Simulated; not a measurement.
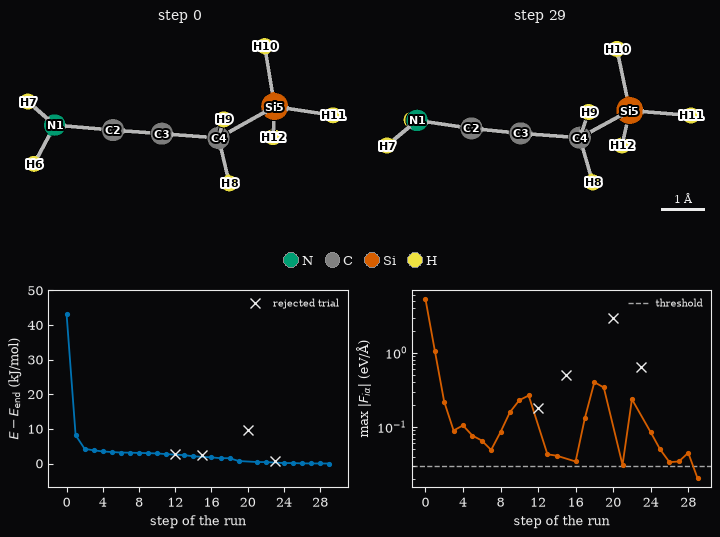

First and last geometry of a relaxation of C₃H₇NSi (coarse preliminary run), with the history of the run. A ball-and-stick model, seen from a free direction.

The start comes from a force field.

Method: RKS PBE-D4/def2-SVP. Settings: force threshold 0.03 eV/Å; at most 200 steps.

Question: Read the history and describe the run.

Answer: It converged. The energy falls by 43.3 kJ/mol in 25 accepted moves (29 points after the start). The largest force component goes from 5.4 to 0.02 eV/Å. The line search rejected the trial steps at points 12, 15, 20, 23 of the run, counted from 0. The largest move after the best rigid fit is that of H6, 1.28 Å. Largest moves by element: H 1.28 Å, C 0.24 Å, N 0.20 Å, Si 0.16 Å. Some distances before and after: C4–H9 1.031 → 1.114 Å, N1–C2 1.429 → 1.353 Å, Si5–H10 1.446 → 1.503 Å, C2–C3 1.199 → 1.229 Å. Bond angles that change, for instance: C3–C4–H8 109.0° → 112.7°, C2–N1–H7 118.9° → 115.4°, H6–N1–H7 107.8° → 111.3°.

| step | E − E(0), kJ/mol | largest force component, eV/Å | note |
| --- | --- | --- | --- |
| 0 | 0.00 | 5.3634 |  |
| 1 | -35.09 | 1.0768 |  |
| 2 | -39.04 | 0.2199 |  |
| 3 | -39.46 | 0.0897 |  |
| 4 | -39.79 | 0.1052 |  |
| 5 | -39.95 | 0.0767 |  |
| 6 | -40.10 | 0.0658 |  |
| 7 | -40.14 | 0.0491 |  |
| 8 | -40.21 | 0.0854 |  |
| 9 | -40.28 | 0.1582 |  |
| 10 | -40.36 | 0.2298 |  |
| 11 | -40.56 | 0.2663 |  |
| 12 | -40.49 | 0.1822 | rejected |
| 13 | -40.86 | 0.0429 |  |
| 14 | -41.19 | 0.0410 |  |
| 15 | -40.83 | 0.5087 | rejected |
| 16 | -41.51 | 0.0343 |  |
| 17 | -41.73 | 0.1343 |  |
| 18 | -41.73 | 0.4030 |  |
| 19 | -42.55 | 0.3414 |  |
| 20 | -33.51 | 2.9437 | rejected |
| 21 | -42.83 | 0.0308 |  |
| 22 | -42.86 | 0.2371 |  |
| 23 | -42.41 | 0.6359 | rejected |
| 24 | -43.14 | 0.0851 |  |
| 25 | -43.14 | 0.0500 |  |
| 26 | -43.23 | 0.0335 |  |
| 27 | -43.25 | 0.0344 |  |
| 28 | -43.26 | 0.0449 |  |
| 29 | -43.27 | 0.0202 |  |

Timing: the run behind this (12 atoms in its input) took 27 s of wall time on 4 threads of AMD EPYC 7B13. Launch command: `dft run in.yaml --threads 4 --pin off --events-out ev --progress --plain --max-ram 10444MiB`. The host was shared, so the time is rough. The program was a development build.
